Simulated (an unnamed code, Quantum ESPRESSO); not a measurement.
# In2STe, 1 layer: capacitance across a vacuum gap, part 4 of 5

Aim: potential against charge for In2STe, 1 layer facing a metal electrode, and the capacitance that follows.

Quantum ESPRESSO 7.5; plane-wave DFT, PBEsol, GBRV ultrasoft pseudopotentials; geometry by the unnamed code with PAW datasets.

So far. Step 8 (SCF with pw.x: charge 0.0898 e): The electrode's potential over the Fermi level goes from 8.082 to 10.297 eV, the far face's from 5.347 to 5.353 eV. Step 8 (SCF with pw.x: charge 0.0898 e): Gauss's law asks for a slope of 180.95 q/A = 1.082 eV/Å in the gap; the run gives 1.081.

### 10. SCF with pw.x: between two electrodes with a field of -0.004 Ry/bohr

bc2 puts electrodes at both ends of the cell; esm_efield times the cell length sets the bias between them, and the slab stays neutral.

Input file bc2.in:

```
&control
  prefix = 'bc2'
  outdir = './out'
  pseudo_dir = './pseudo'
  calculation = 'scf'
  tprnfor = .true.
/
&system
  ibrav = 0
  nat = 4
  ntyp = 3
  ecutwfc = 40
  ecutrho = 200
  occupations = 'smearing'
  smearing = 'fd'
  degauss = 0.004
  assume_isolated = 'esm'
  esm_bc = 'bc2'
  esm_efield = -0.004
/
&electrons
  conv_thr = 1e-07
  mixing_beta = 0.4
  electron_maxstep = 120
  mixing_mode = 'local-TF'
/
ATOMIC_SPECIES
  Te  127.6000  te_pbesol_v1.uspp.F.UPF
  In  114.8180  in_pbesol_v1.4.uspp.F.UPF
  S   32.0600  s_pbesol_v1.4.uspp.F.UPF
CELL_PARAMETERS angstrom
  4.16522127325227 0.00000000000000 -0.00000000000000
  -2.08261063662614 3.60718743501983 0.00000000000000
  -0.00000000000000 0.00000000000000 21.03824446340000
ATOMIC_POSITIONS crystal
  Te  0.333333333333 0.666666666667 -0.127192397131
  In  -0.000000000000 -0.000000000000 -0.056110001897
  In  -0.000000000000 -0.000000000000 0.078171252127
  S   0.333333333333 0.666666666667 0.127192397131
K_POINTS automatic
  18 18 1 0 0 0
```

Launch:

```
$ OMP_NUM_THREADS=1 mpirun -n 4 pw.x -nk 4 -in bc2.in > bc2.out
```

Log:

```text
[banner, memory and clock lines left out]
Program PWSCF v.7.5 starts
[citation notice left out]

[...]
Message from routine setup:
[...]
bravais-lattice index     =            0
     lattice parameter (alat)  =       7.8711  a.u.
     unit-cell volume          =    2133.1082 (a.u.)^3
     number of atoms/cell      =            4
     number of atomic types    =            3
     number of electrons       =        38.00
     number of Kohn-Sham states=           23
     kinetic-energy cutoff     =      40.0000  Ry
     charge density cutoff     =     200.0000  Ry
     scf convergence threshold =      1.0E-07
     mixing beta               =       0.4000
     number of iterations used =            8  local-TF  mixing
     Exchange-correlation= SLA  PW   PSX  PSC
                           (   1   4  10   8   0   0   0)

     Effective Screening Medium Method
     Boundary Conditions: Metal-Slab-Metal
     total charge in unit cell        =   0.0000
     field strength                   =  -0.0040 Ry/a.u.
     grid points for fit at edges     =        4

[...]
PseudoPot. # 1 for Te read from file:
     ./pseudo/te_pbesol_v1.uspp.F.UPF
     Pseudo is Ultrasoft + core correction, Zval =  6.0
     Generated by new atomic code, or converted to UPF format
     Using radial grid of  891 points,  5 beta functions with:
                l(1) =   0
                l(2) =   0
                l(3) =   1
                l(4) =   1
                l(5) =   2
     Q(r) pseudized with  6 coefficients,  rinner =    1.800   1.800   1.800
                                                       1.800   1.800

     PseudoPot. # 2 for In read from file:
     ./pseudo/in_pbesol_v1.4.uspp.F.UPF
     Pseudo is Ultrasoft + core correction, Zval = 13.0
     Generated by new atomic code, or converted to UPF format
     Using radial grid of  889 points,  6 beta functions with:
                l(1) =   0
                l(2) =   0
                l(3) =   1
                l(4) =   1
                l(5) =   2
                l(6) =   2
     Q(r) pseudized with  6 coefficients,  rinner =    1.400   1.400   1.400
                                                       1.400   1.400

     PseudoPot. # 3 for S  read from file:
     ./pseudo/s_pbesol_v1.4.uspp.F.UPF
     Pseudo is Ultrasoft + core correction, Zval =  6.0
     Generated by new atomic code, or converted to UPF format
     Using radial grid of  907 points,  6 beta functions with:
                l(1) =   0
                l(2) =   0
                l(3) =   1
                l(4) =   1
                l(5) =   2
                l(6) =   2
     Q(r) pseudized with  8 coefficients,  rinner =    1.300   1.300   1.300
                                                       1.300   1.300

     atomic species   valence    mass     pseudopotential
     Te                6.00   127.60000     Te( 1.00)
     In               13.00   114.81800     In( 1.00)
     S                 6.00    32.06000     S ( 1.00)

      6 Sym. Ops. (no inversion) found

[...]
number of k points=    37  Fermi-Dirac smearing, width (Ry)=  0.0040
[...]
Dense  grid:   101873 G-vectors     FFT dimensions: (  36,  36, 180)

     Smooth grid:    72761 G-vectors     FFT dimensions: (  32,  32, 162)

     Initial potential from superposition of free atoms

     starting charge      34.9998, renormalised to      38.0000

     negative rho (up, down):  3.498E-04 0.000E+00
     Starting wfcs are   26 randomized atomic wfcs

     Self-consistent Calculation

     iteration #  1     ecut=    40.00 Ry     beta= 0.40
     Davidson diagonalization with overlap
     ethr =  1.00E-02,  avg # of iterations =  5.1

     negative rho (up, down):  4.997E-04 0.000E+00

     total energy              =    -317.40627250 Ry
     estimated scf accuracy    <       2.25271434 Ry

     iteration #  2     ecut=    40.00 Ry     beta= 0.40
[...]
negative rho (up, down):  4.620E-03 0.000E+00

[...]
total energy              =    -316.32357958 Ry
     estimated scf accuracy    <       1.43249932 Ry

     iteration #  3     ecut=    40.00 Ry     beta= 0.40
[...]
negative rho (up, down):  3.915E-03 0.000E+00

[...]
total energy              =    -316.85724891 Ry
     estimated scf accuracy    <       0.25432409 Ry

     iteration #  4     ecut=    40.00 Ry     beta= 0.40
[...]
negative rho (up, down):  2.484E-03 0.000E+00

[...]
total energy              =    -316.86524467 Ry
     estimated scf accuracy    <       0.12538686 Ry

     iteration #  5     ecut=    40.00 Ry     beta= 0.40
[...]
negative rho (up, down):  1.738E-03 0.000E+00

[...]
total energy              =    -316.88604345 Ry
     estimated scf accuracy    <       0.05445570 Ry

     iteration #  6     ecut=    40.00 Ry     beta= 0.40
[...]
negative rho (up, down):  6.230E-04 0.000E+00

[...]
total energy              =    -316.90282129 Ry
     estimated scf accuracy    <       0.00795897 Ry

[...]
iteration # 18     ecut=    40.00 Ry     beta= 0.40
[...]
negative rho (up, down):  1.171E-04 0.000E+00

[...]
total energy              =    -316.91226856 Ry
     estimated scf accuracy    <       0.00000145 Ry

     iteration # 19     ecut=    40.00 Ry     beta= 0.40
[...]
negative rho (up, down):  1.062E-04 0.000E+00

[...]
total energy              =    -316.91227405 Ry
     estimated scf accuracy    <       0.00000074 Ry

     iteration # 20     ecut=    40.00 Ry     beta= 0.40
[...]
negative rho (up, down):  1.230E-04 0.000E+00

[...]
total energy              =    -316.91226616 Ry
     estimated scf accuracy    <       0.00000056 Ry

     iteration # 21     ecut=    40.00 Ry     beta= 0.40
[...]
negative rho (up, down):  1.370E-04 0.000E+00

[...]
End of self-consistent calculation

          k = 0.0000 0.0000 0.0000 (  9027 PWs)   bands (ev):

   -21.0351 -20.8805 -20.8805 -20.8029 -20.8029 -20.6319 -20.6319 -20.5230
   -20.5230 -20.4870 -19.0693 -17.9123 -12.0271  -9.7967  -8.2523  -8.2523
    -7.0814  -6.6659  -6.6659  -5.8116  -4.0321  -2.4737  -2.4723

          k = 0.0000 0.0642 0.0000 (  9043 PWs)   bands (ev):

   -21.0354 -20.8868 -20.8795 -20.8037 -20.8023 -20.6352 -20.6304 -20.5263
   -20.5232 -20.4821 -19.0465 -17.8838 -12.0156  -9.8142  -8.3875  -8.2814
    -7.0624  -6.9056  -6.7146  -5.6615  -3.8375  -2.6389  -2.4311

[...]
the Fermi energy is    -6.2017 ev

!    total energy              =    -316.91226521 Ry
     estimated scf accuracy    <       0.00000007 Ry
     smearing contrib. (-TS)   =      -0.00000052 Ry
     internal energy E=F+TS    =    -316.91226470 Ry

     The total energy is F=E-TS. E is the sum of the following terms:
     one-electron contribution =   -5388.89925237 Ry
     hartree contribution      =    2701.14423104 Ry
     xc contribution           =     -97.36831476 Ry
     ewald contribution        =    2468.21107139 Ry

     convergence has been achieved in  21 iterations

     negative rho (up, down):  1.370E-04 0.000E+00

     Forces acting on atoms (cartesian axes, Ry/au):

     atom    1 type  1   force =     0.00000000    0.00000000    0.00982027
     atom    2 type  2   force =     0.00000000    0.00000000   -0.00079166
     atom    3 type  2   force =     0.00000000    0.00000000   -0.00063050
     atom    4 type  3   force =     0.00000000    0.00000000   -0.00849069

     Total force =     0.013021     Total SCF correction =     0.001195

[...]
```

This step gave:

```
Fermi energy                                                   : -6.202 eV
slope of the potential below                                   : 0.1217 eV/Å
vacuum line at the lower end of the cell, over the Fermi level : 4.038 eV
slope of the potential above                                   : 0.1218 eV/Å
vacuum line at the upper end of the cell, over the Fermi level : 6.202 eV
```

Electrostatic potential energy of an electron; zero at the Fermi level, which the smearing puts inside the gap. Potential energy, planar mean against z:

```
z (Å)  potential energy, planar mean (eV)
  -10                                4.10
   -8                                4.34
   -6                                4.58
   -4                                3.63
   -2                               0.136
    0                                2.29
    2                               -9.32
    4                                4.85
    6                                5.65
    8                                5.90
   10                                6.14
```

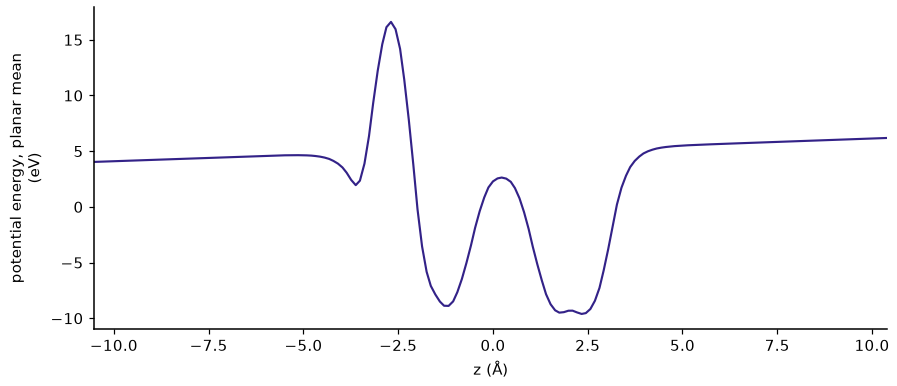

Potential energy, planar mean, plotted against z.

The set field of -0.103 V/Å over 21.0 Å is a bias of 2.16 V; the two ends of the cell differ by 2.16 eV. The slope in the vacuum is 0.122 eV/Å in size, more than the set field: the slab carries little of the applied drop, though its own step of 0.50 eV at zero charge takes up part of the bias.

[end of part 4 of 5]

[Logs are printed without paths, hosts, clocks, repeated set-up lines and the standing remarks that a program may print on its own settings, such as how far it seeks lower states.]

[Hosts, paths, dates, database ids (printed as entryN), source tags and the programs' standing remarks are cut or masked in the printed files.]

[Maps of the electrostatic potential energy from the unnamed code leave out the sawtooth potential of an applied field or a dipole correction, so their vacuum need not be flat; planar profiles and work functions include it.]
